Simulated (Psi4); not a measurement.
# C4F6 (hexafluoro-1,3-butadiene): OMP2/def2-SVP (density fitting for correlation)

Aim: the vertical ionisation energy of C4F6 (hexafluoro-1,3-butadiene) at OMP2/def2-SVP (density fitting for correlation), from 2 runs. 

The results are computed with Psi4 1.11.

## (1) The structure to begin with

C4F6: 10 atoms, total charge 0, spin state singlet. As SMILES, `FC(F)=C(F)C(F)=C(F)F`. Geometry: relaxed at PBE0-D4/def2-TZVP. This is one conformer, not always the lowest.

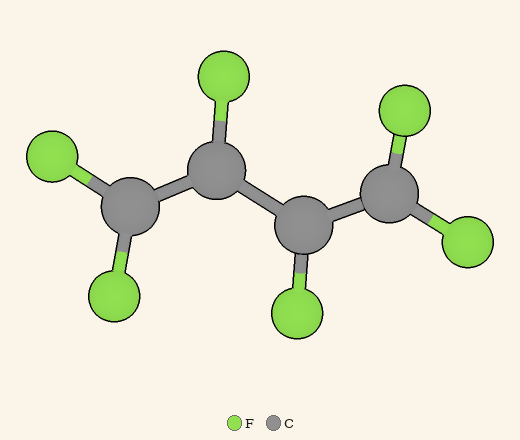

Viewed from a chosen angle; fluorine green, carbon grey.

## (2) A single-point energy at OMP2/def2-SVP (density fitting for correlation)

Input file c4f6.json:

```json
{
 "schema_name": "qcschema_input",
 "schema_version": 1,
 "molecule": {
  "schema_name": "qcschema_molecule",
  "schema_version": 2,
  "symbols": ["F", "C", "F", "C", "F", "C", "F", "C", "F", "F"],
  "geometry": [-3.88113841, 3.1422366, 2.60239854, -1.82965173, 1.80869467, 2.29951323, -0.41840426, 1.78754863, 4.32259733, -1.26167565, 0.58747806, 0.17636814, -2.81952807, 0.84393279, -1.79695947, 0.88794451, -1.0750274, -0.15431504, 1.62784788, -2.39874275, 1.86733287, 2.12117978, -1.42833059, -2.31670974, 1.64430739, -0.18816003, -4.39506833, 3.92915635, -3.07957328, -2.60513864],
  "molecular_charge": 0,
  "molecular_multiplicity": 1,
  "fix_symmetry": "c1",
  "fix_com": true,
  "fix_orientation": true
 },
 "driver": "energy",
 "model": {
  "method": "omp2",
  "basis": "def2-SVP"
 },
 "keywords": {
  "reference": "rhf",
  "puream": true,
  "e_convergence": 1e-09,
  "d_convergence": 1e-08,
  "scf_type": "pk",
  "num_frozen_docc": 10
 }
}
```

On the command line:

```sh
psi4 --qcschema c4f6.json -n 1 --memory 2200MB
```

stdout:

```text
Psi4 1.11 release

   => Loading Basis Set <=

    Name: DEF2-SVP
    Role: ORBITAL
    Keyword: BASIS

         ---------------------------------------------------------
                                   SCF
                              RHF Reference
                        1 Threads,   2098 MiB Core
         ---------------------------------------------------------

  ==> Geometry <==

    Molecular point group: c1
    Full point group: C1

    Geometry (in Bohr), charge = 0, multiplicity = 1:

       Center              X                  Y                   Z               Mass
    ------------   -----------------  -----------------  -----------------  -----------------
         F           -3.881138410000     3.142236600000     2.602398540000    18.998403162730
         C           -1.829651730000     1.808694670000     2.299513230000    12.000000000000
         F           -0.418404260000     1.787548630000     4.322597330000    18.998403162730
         C           -1.261675650000     0.587478060000     0.176368140000    12.000000000000
         F           -2.819528070000     0.843932790000    -1.796959470000    18.998403162730
         C            0.887944510000    -1.075027400000    -0.154315040000    12.000000000000
         F            1.627847880000    -2.398742750000     1.867332870000    18.998403162730
         C            2.121179780000    -1.428330590000    -2.316709740000    12.000000000000
         F            1.644307390000    -0.188160030000    -4.395068330000    18.998403162730
         F            3.929156350000    -3.079573280000    -2.605138640000    18.998403162730

  Running in c1 symmetry.

  Rotational constants: A =      0.07974  B =      0.02798  C =      0.02190 [cm^-1]
  Rotational constants: A =   2390.48914  B =    838.80714  C =    656.54159 [MHz]
  Nuclear repulsion =  564.449321351638559

  Charge       = 0
  Multiplicity = 1
  Electrons    = 78
  Nalpha       = 39
  Nbeta        = 39

  ==> Algorithm <==

  SCF Algorithm Type is PK.
  DIIS enabled.
  MOM disabled.
  Fractional occupation disabled.
  Guess Type is SAD.
  Energy threshold   = 1.00e-09
  Density threshold  = 1.00e-08
  Integral threshold = 1.00e-12

  ==> Primary Basis <==

  Basis Set: DEF2-SVP
    Blend: DEF2-SVP
    Number of shells: 60
    Number of basis functions: 140
    Number of Cartesian functions: 150
    Spherical Harmonics?: true
    Max angular momentum: 2

  ==> Integral Setup <==

  Using in-core PK algorithm.
   Calculation information:
      Number of atoms:                  10
      Number of AO shells:              60
      Number of primitives:            120
      Number of atomic orbitals:       150
      Number of basis functions:       140

      Integral cutoff                 1.00e-12
      Number of threads:                 1

  Performing in-core PK
  Using 97426770 doubles for integral storage.
  We computed 1116147 shell quartets total.
  Whereas there are 1675365 unique shell quartets.

  ==> DiskJK: Disk-Based J/K Matrices <==

    J tasked:                  Yes
    K tasked:                  Yes
    wK tasked:                  No
    Memory [MiB]:             1573
    Schwarz Cutoff:          1E-12

  Minimum eigenvalue in the overlap matrix is 1.3837795326E-03.
  Reciprocal condition number of the overlap matrix is 2.8486698130E-04.
    Using symmetric orthogonalization.

  ==> Pre-Iterations <==

  SCF Guess: Superposition of Atomic Densities via on-the-fly atomic UHF (no occupation information).

   -------------------------
    Irrep   Nso     Nmo
   -------------------------
     A        140     140
   -------------------------
    Total     140     140
   -------------------------

  ==> Iterations <==

                        Total Energy        Delta E     RMS |[F,P]|

   @RHF iter SAD:  -746.76723326511024   -7.46767e+02   0.00000e+00
   @RHF iter   1:  -747.26246281181261   -4.95230e-01   3.95911e-03 DIIS/ADIIS
   @RHF iter   2:  -747.36463868993712   -1.02176e-01   1.98921e-03 DIIS/ADIIS
   @RHF iter   3:  -747.39166882112659   -2.70301e-02   3.88094e-04 DIIS/ADIIS
   @RHF iter   4:  -747.39350808294785   -1.83926e-03   9.59726e-05 DIIS
   @RHF iter   5:  -747.39367277644271   -1.64693e-04   3.61477e-05 DIIS
   @RHF iter   6:  -747.39369203645094   -1.92600e-05   1.16542e-05 DIIS
   @RHF iter   7:  -747.39369517556656   -3.13912e-06   3.32336e-06 DIIS
   @RHF iter   8:  -747.39369541418330   -2.38617e-07   1.04893e-06 DIIS
   @RHF iter   9:  -747.39369544893555   -3.47522e-08   4.24257e-07 DIIS
   @RHF iter  10:  -747.39369545341435   -4.47881e-09   1.40857e-07 DIIS
   @RHF iter  11:  -747.39369545405089   -6.36533e-10   2.49145e-08 DIIS
   @RHF iter  12:  -747.39369545407101   -2.01226e-11   9.33241e-09 DIIS
  Energy and wave function converged.

  ==> Post-Iterations <==

    Orbital Energies [Eh]
    ---------------------

    Doubly Occupied:

       1A    -26.372646     2A    -26.372612     3A    -26.369418
       4A    -26.369416     5A    -26.339130     6A    -26.339126
       7A    -11.465257     8A    -11.465243     9A    -11.377088
      10A    -11.376301    11A     -1.720108    12A     -1.719186
      13A     -1.654637    14A     -1.652375    15A     -1.644613
      16A     -1.637444    17A     -1.142343    18A     -1.075636
      19A     -0.941897    20A     -0.904660    21A     -0.863788
      22A     -0.848258    23A     -0.832082    24A     -0.815263
      25A     -0.805575    26A     -0.800449    27A     -0.764937
      28A     -0.737193    29A     -0.728047    30A     -0.722638
      31A     -0.722551    32A     -0.720421    33A     -0.715820
      34A     -0.698365    35A     -0.693607    36A     -0.688818
      37A     -0.620200    38A     -0.467012    39A     -0.372001

    Virtual:

      40A      0.100561    41A      0.184875    42A      0.264301
      43A      0.278379    44A      0.291921    45A      0.319223
      46A      0.395921    47A      0.414764    48A      0.522597
      49A      0.586688    50A      0.594920    51A      0.599925
      52A      0.618315    53A      0.632308    54A      0.636198
      55A      0.666230    56A      0.686537    57A      0.722629
      58A      0.742443    59A      0.777385    60A      0.799479
      61A      0.802079    62A      0.823372    63A      0.923551
      64A      0.957455    65A      0.993619    66A      1.002240
      67A      1.364029    68A      1.364893    69A      1.375611
[... 20 lines of this table left out ...]
     130A      3.769674   131A      3.819704   132A      3.830277
     133A      4.039623   134A      4.072687   135A      4.159249
     136A      4.207353   137A      4.228562   138A      4.258555
     139A      4.394722   140A      4.418502

    Final Occupation by Irrep:
              A
    DOCC [    39 ]
    NA   [    39 ]
    NB   [    39 ]

  @RHF Final Energy:  -747.39369545407101

   => Energetics <=

    Nuclear Repulsion Energy =            564.4493213516385595
    One-Electron Energy =               -2160.5737154861744784
    Two-Electron Energy =                 848.7306986804650251
    Total Energy =                       -747.3936954540710076

Computation Completed

Properties will be evaluated at   0.000000,   0.000000,   0.000000 [a0]

Properties computed using the SCF density matrix

 Multipole Moments:

 ------------------------------------------------------------------------------------
     Multipole            Electronic (a.u.)      Nuclear  (a.u.)        Total (a.u.)
 ------------------------------------------------------------------------------------

 L = 1.  Multiply by 2.5417464519 to convert [e a0] to [Debye]
 Dipole X            :         -0.1700975            0.2469494            0.0768519
 Dipole Y            :         -0.2217869            0.3220661            0.1002792
 Dipole Z            :          0.0098679           -0.0143998           -0.0045318
 Magnitude           :                                                    0.1264226

 ------------------------------------------------------------------------------------

	total time  =          6 seconds =       0.10 minutes
  Constructing Basis Sets for DFOCC...

   => Loading Basis Set <=

    Name: (DEF2-SVP AUX)
    Role: JKFIT
    Keyword: DF_BASIS_SCF

   => Loading Basis Set <=

    Name: (DEF2-SVP AUX)
    Role: RIFIT
    Keyword: DF_BASIS_CC

  Module DFOCC Options:
  ----------------------------------------------------------------------------
  ACTIVE                        => (empty)
  BASIS_RELATIVISTIC            => (empty)
  BENCH                         => (empty)
  CC_DIIS_MAX_VECS              => (empty)
  CC_DIIS_MIN_VECS              => (empty)
  CC_LAMBDA                     => (empty)
  CC_MAXITER                    => (empty)
  CC_TYPE                       => (empty)
  CHOLESKY                      => FALSE           !
  CHOLESKY_TOLERANCE            => (empty)
  CI_TYPE                       => (empty)
  COMPUT_S2                     => (empty)
  CUBEPROP_BASIS_FUNCTIONS      => (empty)
  CUBEPROP_FILEPATH             => (empty)
  CUBEPROP_ISOCONTOUR_THRESHOLD => (empty)
  CUBEPROP_ORBITALS             => (empty)
  CUBEPROP_TASKS                => (empty)
  CUBIC_BASIS_TOLERANCE         => (empty)
  CUBIC_BLOCK_MAX_POINTS        => (empty)
  CUBIC_GRID_OVERAGE            => (empty)
  CUBIC_GRID_SPACING            => (empty)
  CUTOFF                        => (empty)
  DDX                           => (empty)
  DEBUG                         => (empty)
  DERTYPE                       => (empty)
  DF_BASIS_CC                   => (empty)
  DIE_IF_NOT_CONVERGED          => (empty)
  DKH_ORDER                     => (empty)
  DOCC                          => (empty)
  DO_DIIS                       => (empty)
  DO_LEVEL_SHIFT                => (empty)
  DO_SCS                        => FALSE           !
  DO_SOS                        => FALSE           !
  E3_SCALE                      => (empty)
  EKT_IP                        => (empty)
  EXTERNAL_POTENTIAL_SYMMETRY   => (empty)
  E_CONVERGENCE                 => 1e-09           !
  FREEZE_CORE                   => (empty)
  FREEZE_CORE_POLICY            => (empty)
  FROZEN_DOCC                   => (empty)
  FROZEN_UOCC                   => (empty)
  HESS_TYPE                     => (empty)
  INTEGRAL_CUTOFF               => (empty)
  INTEGRAL_PACKAGE              => (empty)
  LEVEL_SHIFT                   => (empty)
  LINEQ_SOLVER                  => (empty)
  LITERAL_CFOUR                 => (empty)
  LS_THC_BASIS_TOLERANCE        => (empty)
  LS_THC_DF                     => (empty)
  LS_THC_PRUNING_SCHEME         => (empty)
  LS_THC_RADIAL_POINTS          => (empty)
  LS_THC_SPHERICAL_POINTS       => (empty)
  LS_THC_S_EPSILON              => (empty)
  LS_THC_WEIGHTS_TOLERANCE      => (empty)
  MAT_NUM_COLUMN_PRINT          => (empty)
  MAX_MOGRAD_CONVERGENCE        => (empty)
  MAX_RADIAL_MOMENT             => (empty)
  MBIS_D_CONVERGENCE            => (empty)
  MBIS_MAXITER                  => (empty)
  MBIS_PRUNING_SCHEME           => (empty)
  MBIS_RADIAL_POINTS            => (empty)
  MBIS_SPHERICAL_POINTS         => (empty)
  MOLDEN_WITH_VIRTUAL           => (empty)
  MOLDEN_WRITE                  => (empty)
  MO_DIIS_NUM_VECS              => (empty)
  MO_MAXITER                    => (empty)
  MO_STEP_MAX                   => (empty)
  MP2_AMP_TYPE                  => (empty)
  MP2_OS_SCALE                  => (empty)
  MP2_SOS_SCALE                 => (empty)
  MP2_SOS_SCALE2                => (empty)
  MP2_SS_SCALE                  => (empty)
  MP2_TYPE                      => (empty)
  MP_TYPE                       => (empty)
  NAT_ORBS                      => FALSE           !
  NUM_FROZEN_DOCC               => 10              !
  NUM_FROZEN_UOCC               => (empty)
  NUM_GPUS                      => (empty)
  OCC_ORBS_PRINT                => (empty)
  OEPROP                        => (empty)
  OO_SCALE                      => (empty)
  OPT_METHOD                    => (empty)
  ORBITAL_OPTIMIZER_PACKAGE     => (empty)
  ORB_OPT                       => TRUE            !
  ORB_RESP_SOLVER               => (empty)
  ORTH_TYPE                     => (empty)
  PARENT_SYMMETRY               => (empty)
  PCG_BETA_TYPE                 => (empty)
  PCG_CONVERGENCE               => (empty)
  PCG_MAXITER                   => (empty)
  PCM                           => (empty)
  PE                            => (empty)
  PPL_TYPE                      => (empty)
  PRINT                         => (empty)
  PRINT_NOONS                   => (empty)
  PROPERTIES                    => (empty)
  PROPERTIES_ORIGIN             => (empty)
  PUREAM                        => TRUE            !
  QCHF                          => (empty)
  QC_MODULE                     => (empty)
  RAS1                          => (empty)
  RAS2                          => (empty)
  RAS3                          => (empty)
  RAS4                          => (empty)
  READ_SCF_3INDEX               => (empty)
  REGULARIZATION                => (empty)
  REG_PARAM                     => (empty)
  RELATIVISTIC                  => (empty)
  REMP_A                        => (empty)
  RESTRICTED_DOCC               => (empty)
  RESTRICTED_UOCC               => (empty)
  RMS_MOGRAD_CONVERGENCE        => (empty)
  R_CONVERGENCE                 => (empty)
  SCF_TYPE                      => PK              !
  SCREENING                     => (empty)
  SCS_TYPE                      => (empty)
  SOCC                          => (empty)
  SOS_TYPE                      => (empty)
  TRIPLES_IABC_TYPE             => (empty)
  WFN                           => (empty)
  WFN_TYPE                      => DF-OMP2         !
  WRITER_FILE_LABEL             => (empty)
  ZORA_BASIS_TOLERANCE          => (empty)
  ZORA_NR_DEBUG                 => (empty)
  ZORA_PRUNING_SCHEME           => (empty)
  ZORA_RADIAL_POINTS            => (empty)
  ZORA_SPHERICAL_POINTS         => (empty)

	Warning: cc_lambda option is changed to TRUE
	For this residual convergence, default PCG convergence is:     1.00e-07
	For this energy convergence, default RMS orbital gradient is:     3.16e-07
	For this energy convergence, default MAX orbital gradient is:     2.00e-06

 ==============================================================================
 ==============================================================================
 ==============================================================================

                      DF-OMP2 (DF-OO-MP2)

 ==============================================================================
 ==============================================================================
 ==============================================================================

	MO Hessian type is changed to 'HF'
	MO spaces...

	 FC   OCC   VIR   FV
	----------------------
	 10   29   101    0
	Number of basis functions in the DF-HF basis: 762
	Number of basis functions in the DF-CC basis: 480

	Minimum required memory for amplitudes:    196.36 MB

	Computing DF-MP2 energy using SCF MOs (Canonical DF-MP2)...
	=======================================================================
	Nuclear Repulsion Energy (a.u.)    :   564.44932135163856
	DF-HF Energy (a.u.)                :  -747.39369545407101
	REF Energy (a.u.)                  :  -747.39369545407101
	DF-MP2 Correlation Energy (a.u.)   :    -1.59248641603288
	DF-MP2 Total Energy (a.u.)         :  -748.98618187010391
	=======================================================================

	Number of independent-pairs: 4229

 ==============================================================================
 ================ Performing DF-OMP2 iterations... ============================
 ==============================================================================
	            Minimizing DF-MP2-L Functional
	            ------------------------------
 Iter       E_total           DE           RMS MO Grad      MAX MO Grad      RMS T2
 ----    ---------------    ----------     -----------      -----------     ----------
	successfully fired up coupled DIIS...
   1     -749.0068813196     -2.06e-02       4.19e-04         7.79e-03        9.71e-06
   2     -749.0073194765     -4.38e-04       1.20e-04         1.72e-03        1.70e-06
   3     -749.0073599427     -4.05e-05       7.18e-05         1.36e-03        1.26e-07
   4     -749.0073781004     -1.82e-05       5.19e-05         1.11e-03        6.45e-08
   5     -749.0073977214     -1.96e-05       2.61e-05         6.06e-04        4.03e-08
   6     -749.0074015594     -3.84e-06       1.96e-05         4.10e-04        1.76e-08
   7     -749.0074050346     -3.48e-06       9.31e-06         1.84e-04        2.37e-08
   8     -749.0074055578     -5.23e-07       7.08e-06         1.11e-04        3.71e-09
   9     -749.0074058417     -2.84e-07       5.24e-06         9.60e-05        7.65e-09
  10     -749.0074060668     -2.25e-07       3.62e-06         8.06e-05        2.16e-09
[... 12 lines of this table left out ...]
  23     -749.0074063239     -5.55e-11       6.33e-08         1.34e-06        2.71e-11
  24     -749.0074063240     -2.68e-11       4.62e-08         1.21e-06        3.34e-11
  25     -749.0074063240     -1.15e-11       3.44e-08         1.21e-06        1.28e-11
  26     -749.0074063240     -5.12e-12       2.90e-08         1.18e-06        1.90e-11

 ==============================================================================
 ======================== DF-OMP2 ITERATIONS ARE CONVERGED ====================
 ==============================================================================

	Computing MP2 energy using optimized MOs...
	=======================================================================
	Nuclear Repulsion Energy (a.u.)    :   564.44932135163856
	DF-HF Energy (a.u.)                :  -747.39369545407101
	REF Energy (a.u.)                  :  -747.36856347377886
	DF-MP2 Correlation Energy (a.u.)   :    -1.61371086990653
	DF-MP2 Total Energy (a.u.)         :  -749.00740632397753
	=======================================================================

	=======================================================================
	================ DF-OMP2 FINAL RESULTS ================================
	=======================================================================
	Nuclear Repulsion Energy (a.u.)    :   564.44932135163856
	DF-HF Energy (a.u.)                :  -747.39369545407101
	REF Energy (a.u.)                  :  -747.36856347377886
	DF-OMP2 Correlation Energy (a.u.)  :    -1.61371086990891
	Edfomp2 - Eref (a.u.)              :    -1.63884285020106
	DF-OMP2 Total Energy (a.u.)        :  -749.00740632397992
	=======================================================================

	total time  =        162 seconds =       2.70 minutes

    Psi4 run time: 0:02:48.18
```

The result, in JSON:

```text
{
 "driver": "energy",
 "model": {
  "method": "omp2",
  "basis": "def2-SVP"
 },
 "success": true,
 "return_result": -749.0074063239799,
 "properties": {
  "calcinfo_nbasis": 140,
  "calcinfo_nmo": 140,
  "calcinfo_nalpha": 39,
  "calcinfo_nbeta": 39,
  "calcinfo_natom": 10,
  "nuclear_repulsion_energy": 564.4493213516386,
  "return_energy": -749.0074063239799,
  "scf_one_electron_energy": -2160.5737154861745,
  "scf_two_electron_energy": 848.730698680465,
  "scf_dipole_moment": [0.07685186064737404, 0.10027920325679607, -0.004531826764997637],
  "scf_total_energy": -747.393695454071,
  "scf_iterations": 12,
  "mp2_singles_energy": 0.0,
  "mp2_doubles_energy": -1.592486416032881,
  "mp2_correlation_energy": -1.592486416032898,
  "mp2_total_energy": -748.9861818701039
 }
}
```

Wall time 2.8 min (1 thread of AMD EPYC 7R43 (Zen 3), shared host); peak memory 0.9 GiB.

(Part 1 of 2 ends here.)
